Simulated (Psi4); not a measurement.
# C3H3F (SMILES C=C[C]F) at USVWN5/aug-cc-pVDZ

Aim: the energy change on altering one bond length of C3H3F at USVWN5/aug-cc-pVDZ, from 2 runs. 

The results are computed with Psi4 1.11.

3 further runs of the same task are left out: 3 set aside as unsound or not needed.

### 1 Starting point

C3H3F: 7 atoms, total charge 0, spin state triplet. As SMILES, `C=C[C]F`. The shape is that of a GFN2-xTB optimisation.

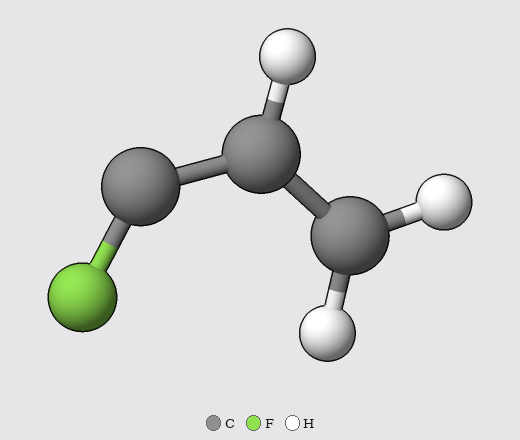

Viewed from a chosen angle; carbon grey, fluorine green, hydrogen white.

### 2 The energy at USVWN5/aug-cc-pVDZ

The input, job.inp:

```
memory 1600 MB

molecule {
  0 3
  C     -0.055490     0.877360    -0.361910
  C      0.214470    -0.103660     0.571450
  C      0.010420    -1.429420     0.386220
  F     -0.467430    -2.066430    -0.667960
  H     -0.459790     0.631190    -1.326290
  H      0.137690     1.908930    -0.133130
  H      0.620120     0.182030     1.531620
  units angstrom
  symmetry c1
  no_reorient
  no_com
}

set {
  basis aug-cc-pVDZ
  reference uks
  puream true
  e_convergence 1e-09
  d_convergence 1e-08
  scf_type pk
  dft_radial_points 99
  dft_spherical_points 590
  maxiter 200
}

energy_value, wavefunction = energy('scf', dft_functional={"name": "SVWN5", "x_functionals": {"LDA_X": {}}, "c_functionals": {"LDA_C_VWN": {}}}, return_wfn=True)
oeprop(wavefunction, 'LOWDIN_CHARGES', 'WIBERG_LOWDIN_INDICES', 'MAYER_INDICES')
```

The run is started by

```console
$ psi4 -i job.inp -o job.out -n 1
```

job.out:

```text
Psi4 1.11 release

   => Loading Basis Set <=

    Name: AUG-CC-PVDZ
    Role: ORBITAL
    Keyword: BASIS

         ---------------------------------------------------------
                                   SCF
                              UKS Reference
                        1 Threads,   1525 MiB Core
         ---------------------------------------------------------

  ==> Geometry <==

    Molecular point group: c1
    Full point group: C1

    Geometry (in Angstrom), charge = 0, multiplicity = 3:

       Center              X                  Y                   Z               Mass
    ------------   -----------------  -----------------  -----------------  -----------------
         C           -0.055490000000     0.877360000000    -0.361910000000    12.000000000000
         C            0.214470000000    -0.103660000000     0.571450000000    12.000000000000
         C            0.010420000000    -1.429420000000     0.386220000000    12.000000000000
         F           -0.467430000000    -2.066430000000    -0.667960000000    18.998403162730
         H           -0.459790000000     0.631190000000    -1.326290000000     1.007825032230
         H            0.137690000000     1.908930000000    -0.133130000000     1.007825032230
         H            0.620120000000     0.182030000000     1.531620000000     1.007825032230

  Running in c1 symmetry.

  Rotational constants: A =      0.82793  B =      0.13592  C =      0.11675 [cm^-1]
  Rotational constants: A =  24820.62364  B =   4074.66437  C =   3500.07630 [MHz]
  Nuclear repulsion =  100.667766090125895

  Charge       = 0
  Multiplicity = 3
  Electrons    = 30
  Nalpha       = 16
  Nbeta        = 14

  ==> Algorithm <==

  SCF Algorithm Type is PK.
  DIIS enabled.
  MOM disabled.
  Fractional occupation disabled.
  Guess Type is SAD.
  Energy threshold   = 1.00e-09
  Density threshold  = 1.00e-08
  Integral threshold = 1.00e-12

  ==> Primary Basis <==

  Basis Set: AUG-CC-PVDZ
    Blend: AUG-CC-PVDZ
    Number of shells: 51
    Number of basis functions: 119
    Number of Cartesian functions: 127
    Spherical Harmonics?: true
    Max angular momentum: 2

  ==> DFT Potential <==

   => LibXC <=

    Version 7.1.2

   => Composite Functional: SVWN5 <=

    Slater exchange
    Vosko, Wilk & Nusair (VWN5)

    Deriv               =              1
    GGA                 =          FALSE
    Meta                =          FALSE

    Exchange Hybrid     =          FALSE
    MP2 Hybrid          =          FALSE

   => Exchange Functionals <=

    1.0000         XC_LDA_X

   => Correlation Functionals <=

    1.0000     XC_LDA_C_VWN

   => LibXC Density Thresholds  <==

    XC_LDA_C_VWN:  1.00E-15
    XC_LDA_X:  1.00E-15

   => Molecular Quadrature <=

    Radial Scheme          =       TREUTLER
    Pruning Scheme         =           NONE
    Nuclear Scheme         =       TREUTLER

    Blocking Scheme        =         OCTREE
    BS radius alpha        =              1
    Pruning alpha          =              1
    Radial Points          =             99
    Spherical Points       =            590
    Total Points           =         393732
    Total Blocks           =           2841
    Max Points             =            256
    Max Functions          =            119
    Weights Tolerance      =       1.00E-15

  ==> Integral Setup <==

  Using in-core PK algorithm.
   Calculation information:
      Number of atoms:                   7
      Number of AO shells:              51
      Number of primitives:            121
      Number of atomic orbitals:       127
      Number of basis functions:       119

      Integral cutoff                 1.00e-12
      Number of threads:                 1

  Performing in-core PK
  Using 50986740 doubles for integral storage.
  We computed 875260 shell quartets total.
  Whereas there are 879801 unique shell quartets.

  ==> DiskJK: Disk-Based J/K Matrices <==

    J tasked:                  Yes
    K tasked:                   No
    wK tasked:                  No
    Memory [MiB]:             1029
    Schwarz Cutoff:          1E-12

  Cached 33.3% of DFT collocation blocks in 0.103 [GiB].

  Minimum eigenvalue in the overlap matrix is 6.0862982144E-05.
  Reciprocal condition number of the overlap matrix is 6.2360422324E-06.
    Using symmetric orthogonalization.

  ==> Pre-Iterations <==

  SCF Guess: Superposition of Atomic Densities via on-the-fly atomic UHF (no occupation information).

   -------------------------
    Irrep   Nso     Nmo
   -------------------------
     A        119     119
   -------------------------
    Total     119     119
   -------------------------

  ==> Iterations <==

                        Total Energy        Delta E     RMS |[F,P]|

   @UKS iter SAD:  -213.62711574025616   -2.13627e+02   0.00000e+00
   @UKS iter   1:  -213.49416975589696    1.32946e-01   8.68233e-03 DIIS/ADIIS
   @UKS iter   2:  -210.18874965817128    3.30542e+00   1.87111e-02 DIIS/ADIIS
   @UKS iter   3:  -213.97925813133259   -3.79051e+00   3.60533e-03 DIIS/ADIIS
   @UKS iter   4:  -213.97235946862409    6.89866e-03   3.99438e-03 DIIS/ADIIS
   @UKS iter   5:  -214.10303922489692   -1.30680e-01   1.02148e-03 DIIS/ADIIS
   @UKS iter   6:  -214.10807046792038   -5.03124e-03   3.73226e-04 DIIS/ADIIS
   @UKS iter   7:  -214.10895749417733   -8.87026e-04   7.40695e-05 DIIS
   @UKS iter   8:  -214.10898431068887   -2.68165e-05   4.59509e-05 DIIS
   @UKS iter   9:  -214.10899874933324   -1.44386e-05   1.27676e-05 DIIS
   @UKS iter  10:  -214.10900007953569   -1.33020e-06   2.51160e-06 DIIS
   @UKS iter  11:  -214.10900014146387   -6.19282e-08   4.40640e-07 DIIS
   @UKS iter  12:  -214.10900014319077   -1.72690e-09   1.32258e-07 DIIS
   @UKS iter  13:  -214.10900014337128   -1.80506e-10   1.52884e-08 DIIS
   @UKS iter  14:  -214.10900014337358   -2.30216e-12   4.85530e-09 DIIS
  Energy and wave function converged.

  ==> Post-Iterations <==

   Electrons on quadrature grid:
      Nalpha   =   16.0000003691 ; deviation = 3.691e-07
      Nbeta    =   14.0000003370 ; deviation = 3.370e-07
      Ntotal   =   30.0000007061 ; deviation = 7.061e-07

   @Spin Contamination Metric:   1.014734493E-02
   @S^2 Expected:                2.000000000E+00
   @S^2 Observed:                2.010147345E+00
   @S   Expected:                1.000000000E+00
   @S   Observed:                1.000000000E+00

    Orbital Energies [Eh]
    ---------------------

    Alpha Occupied:

       1A    -24.177120     2A     -9.902810     3A     -9.813187
       4A     -9.800484     5A     -1.176567     6A     -0.748942
       7A     -0.629890     8A     -0.561361     9A     -0.483047
      10A     -0.456941    11A     -0.444516    12A     -0.409685
      13A     -0.352100    14A     -0.303410    15A     -0.235755
      16A     -0.176712

    Alpha Virtual:

      17A     -0.019922    18A     -0.013900    19A      0.006409
      20A      0.016259    21A      0.040829    22A      0.044224
      23A      0.047013    24A      0.073835    25A      0.079723
[... 30 lines of this table left out ...]
     116A      4.362116   117A      4.417951   118A      4.450322
     119A      4.524834

    Beta Occupied:

       1A    -24.170708     2A     -9.879109     3A     -9.813414
       4A     -9.791294     5A     -1.162861     6A     -0.731645
       7A     -0.604254     8A     -0.546306     9A     -0.469238
      10A     -0.438584    11A     -0.422646    12A     -0.399333
      13A     -0.343683    14A     -0.283162

    Beta Virtual:

      15A     -0.154190    16A     -0.127171    17A     -0.015138
      18A      0.008476    19A      0.011444    20A      0.021323
      21A      0.047240    22A      0.050696    23A      0.052445
[... 31 lines of this table left out ...]
     117A      4.427356   118A      4.462223   119A      4.534421

    Final Occupation by Irrep:
              A
    DOCC [    14 ]
    SOCC [     2 ]
    NA   [    16 ]
    NB   [    14 ]

  @UKS Final Energy:  -214.10900014337358

   => Energetics <=

    Nuclear Repulsion Energy =            100.6677660901258946
    One-Electron Energy =                -493.0831501074605967
    Two-Electron Energy =                 204.2871526587725839
    DFT Exchange-Correlation Energy =     -25.9807687848114703
    Empirical Dispersion Energy =           0.0000000000000000
    VV10 Nonlocal Energy =                  0.0000000000000000
    Total Energy =                       -214.1090001433735779

  UHF NO Occupations:
  HONO-2 :   14  A 1.9960915
  HONO-1 :   15  A 1.0000000
  HONO-0 :   16  A 1.0000000
  LUNO+0 :   17  A 0.0039085
  LUNO+1 :   18  A 0.0003952
  LUNO+2 :   19  A 0.0002289
  LUNO+3 :   20  A 0.0001818

Computation Completed

Properties will be evaluated at   0.000000,   0.000000,   0.000000 [a0]

Properties computed using the SCF density matrix

 Multipole Moments:

 ------------------------------------------------------------------------------------
     Multipole            Electronic (a.u.)      Nuclear  (a.u.)        Total (a.u.)
 ------------------------------------------------------------------------------------

 L = 1.  Multiply by 2.5417464519 to convert [e a0] to [Debye]
 Dipole X            :          5.5449394           -5.4659383            0.0790011
 Dipole Y            :         37.8056595          -37.4355501            0.3701094
 Dipole Z            :          4.5764262           -4.4689755            0.1074507
 Magnitude           :                                                    0.3934054

 ------------------------------------------------------------------------------------

	total time  =         42 seconds =       0.70 minutes

Properties will be evaluated at   0.000000,   0.000000,   0.000000 [a0]
OEProp: No title given, name of density matrix used for the following properties is 'SCF alpha density'
  Lowdin Charges: (a.u.)
   Center  Symbol    Alpha    Beta     Spin     Total
       1     C     3.12784  2.71043  0.41742  0.16173
       2     C     3.21217  2.98386  0.22831 -0.19603
       3     C     3.53282  2.47618  1.05664 -0.00899
       4     F     4.54297  4.32531  0.21766  0.13172
       5     H     0.53923  0.50346  0.03577 -0.04269
       6     H     0.54290  0.50038  0.04253 -0.04328
       7     H     0.50207  0.50039  0.00168 -0.00246

  Total alpha = 16.00000, Total beta = 14.00000, Total charge = -0.00000

  Mayer Bond Indices:

  Total Bond Index:
  Irrep: 1 Size: 7 x 7

                 1                   2                   3                   4                   5

    1     0.00000000000000     1.19545801917708     0.16956969640426     0.04041423411409     0.88933100287298
    2     1.19545801917708     0.00000000000000     0.84228292191478     0.01277756213558    -0.08579399297586
    3     0.16956969640426     0.84228292191478     0.00000000000000     0.85427153626508    -0.02852357423885
    4     0.04041423411409     0.01277756213558     0.85427153626508     0.00000000000000     0.01626844485470
    5     0.88933100287298    -0.08579399297586    -0.02852357423885     0.01626844485470     0.00000000000000
    6     0.70079900128772     0.04462087008581     0.05539609182769     0.00096858572816    -0.25889230785922
    7    -0.12267162853194     0.76091962968847    -0.13806896109517     0.00610986607352     0.03084146484294

                 6                   7

    1     0.70079900128772    -0.12267162853194
    2     0.04462087008581     0.76091962968847
    3     0.05539609182769    -0.13806896109517
    4     0.00096858572816     0.00610986607352
    5    -0.25889230785922     0.03084146484294
    6     0.00000000000000    -0.04778350000522
    7    -0.04778350000522     0.00000000000000

  Alpha Contribution:
  Irrep: 1 Size: 7 x 7

                 1                   2                   3                   4                   5

    1     0.00000000000000     0.57323526628615     0.06198851991589     0.00941463768023     0.47621072144594
    2     0.57323526628615     0.00000000000000     0.41342107178515     0.01375690789054    -0.04781968138001
    3     0.06198851991589     0.41342107178515     0.00000000000000     0.31415363969072    -0.01622672435691
    4     0.00941463768023     0.01375690789054     0.31415363969072     0.00000000000000     0.00875449239360
    5     0.47621072144594    -0.04781968138001    -0.01622672435691     0.00875449239360     0.00000000000000
    6     0.39191053120664     0.00170724568888     0.03431115931536    -0.00100923773827    -0.12893814750796
    7    -0.06213386530413     0.37345321363452    -0.06677059734677     0.00339783462619     0.01600822362262

                 6                   7

    1     0.39191053120664    -0.06213386530413
    2     0.00170724568888     0.37345321363452
    3     0.03431115931536    -0.06677059734677
    4    -0.00100923773827     0.00339783462619
    5    -0.12893814750796     0.01600822362262
    6     0.00000000000000    -0.02489753842829
    7    -0.02489753842829     0.00000000000000

  Beta Contribution:
  Irrep: 1 Size: 7 x 7

                 1                   2                   3                   4                   5

    1     0.00000000000000     0.62222275289094     0.10758117648837     0.03099959643386     0.41312028142704
    2     0.62222275289094     0.00000000000000     0.42886185012962    -0.00097934575495    -0.03797431159585
    3     0.10758117648837     0.42886185012962     0.00000000000000     0.54011789657436    -0.01229684988194
    4     0.03099959643386    -0.00097934575495     0.54011789657436     0.00000000000000     0.00751395246110
    5     0.41312028142704    -0.03797431159585    -0.01229684988194     0.00751395246110     0.00000000000000
    6     0.30888847008107     0.04291362439693     0.02108493251233     0.00197782346643    -0.12995416035126
    7    -0.06053776322781     0.38746641605396    -0.07129836374840     0.00271203144734     0.01483324122033

                 6                   7

    1     0.30888847008107    -0.06053776322781
    2     0.04291362439693     0.38746641605396
    3     0.02108493251233    -0.07129836374840
    4     0.00197782346643     0.00271203144734
    5    -0.12995416035126     0.01483324122033
    6     0.00000000000000    -0.02288596157693
    7    -0.02288596157693     0.00000000000000

  Atomic Valences:

 #  #
 Irrep: 1
      1:    2.872900325324176
      2:    2.770265010025859
      3:    1.754927711077772
      4:    0.930810229171140
      5:    0.563231037496681
      6:    0.495108741064926
      7:    0.489346870972597

  Wiberg Bond Indices using Orthogonal Lowdin Orbitals:

  Total Bond Index:
  Irrep: 1 Size: 7 x 7

                 1                   2                   3                   4                   5

    1     0.00000000000000     1.77171366464293     0.52322857134797     0.08444630880575     0.93800334655885
    2     1.77171366464293     0.00000000000000     1.87146013297585     0.32718595397369     0.26405074494028
    3     0.52322857134797     1.87146013297585     0.00000000000000     2.10377953066000     0.06224790957348
    4     0.08444630880575     0.32718595397369     2.10377953066000     0.00000000000000     0.02251587504629
    5     0.93800334655885     0.26405074494028     0.06224790957348     0.02251587504629     0.00000000000000
    6     0.94474104635089     0.27313182991594     0.04696608289616     0.00736652879106     0.17500066986548
    7     0.24147567881210     0.85089619647200     0.27576708399433     0.02754483360927     0.01958435794304

                 6                   7

    1     0.94474104635089     0.24147567881210
    2     0.27313182991594     0.85089619647200
    3     0.04696608289616     0.27576708399433
    4     0.00736652879106     0.02754483360927
    5     0.17500066986548     0.01958435794304
    6     0.00000000000000     0.03091116585310
    7     0.03091116585310     0.00000000000000

  Alpha Contribution:
  Irrep: 1 Size: 7 x 7

                 1                   2                   3                   4                   5

    1     0.00000000000000     0.92960716821323     0.26628111513971     0.04080264481595     0.49957971467987
    2     0.92960716821323     0.00000000000000     1.11267663228806     0.16294856385818     0.13519593202455
    3     0.26628111513971     1.11267663228806     0.00000000000000     1.05657471984863     0.03043373254371
    4     0.04080264481595     0.16294856385818     1.05657471984863     0.00000000000000     0.01258075746713
    5     0.49957971467987     0.13519593202455     0.03043373254371     0.01258075746713     0.00000000000000
    6     0.50838977387094     0.13819385276571     0.02411177831375     0.00322815257077     0.09078782228115
    7     0.11792572205148     0.42117986535823     0.14529305271281     0.01481703453843     0.00943006328129

                 6                   7

    1     0.50838977387094     0.11792572205148
    2     0.13819385276571     0.42117986535823
    3     0.02411177831375     0.14529305271281
    4     0.00322815257077     0.01481703453843
    5     0.09078782228115     0.00943006328129
    6     0.00000000000000     0.01486451271322
    7     0.01486451271322     0.00000000000000

  Beta Contribution:
  Irrep: 1 Size: 7 x 7

                 1                   2                   3                   4                   5

    1     0.00000000000000     0.84210649642970     0.25694745620826     0.04364366398980     0.43842363187897
    2     0.84210649642970     0.00000000000000     0.75878350068780     0.16423739011552     0.12885481291573
    3     0.25694745620826     0.75878350068780     0.00000000000000     1.04720481081137     0.03181417702977
    4     0.04364366398980     0.16423739011552     1.04720481081137     0.00000000000000     0.00993511757916
    5     0.43842363187897     0.12885481291573     0.03181417702977     0.00993511757916     0.00000000000000
    6     0.43635127247994     0.13493797715023     0.02285430458241     0.00413837622029     0.08421284758433
    7     0.12354995676062     0.42971633111378     0.13047403128152     0.01272779907084     0.01015429466175

                 6                   7

    1     0.43635127247994     0.12354995676062
    2     0.13493797715023     0.42971633111378
    3     0.02285430458241     0.13047403128152
    4     0.00413837622029     0.01272779907084
    5     0.08421284758433     0.01015429466175
    6     0.00000000000000     0.01604665313989
    7     0.01604665313989     0.00000000000000

  Atomic Valences:

 #  #
 Irrep: 1
      1:    4.503608616518482
      2:    5.358438522920708
      3:    4.883449311447796
      4:    2.572839030886060
      5:    1.481402903927414
      6:    1.478117323672633
      7:    1.446179316683848

    Psi4 run time: 0:00:42.60
```

Wall time 44 s (1 thread of Intel Xeon Platinum 8259CL at 2.50GHz (Skylake/Cascade Lake), shared host); peak memory 0.73 GiB.

(Part 1 of 2 ends here.)
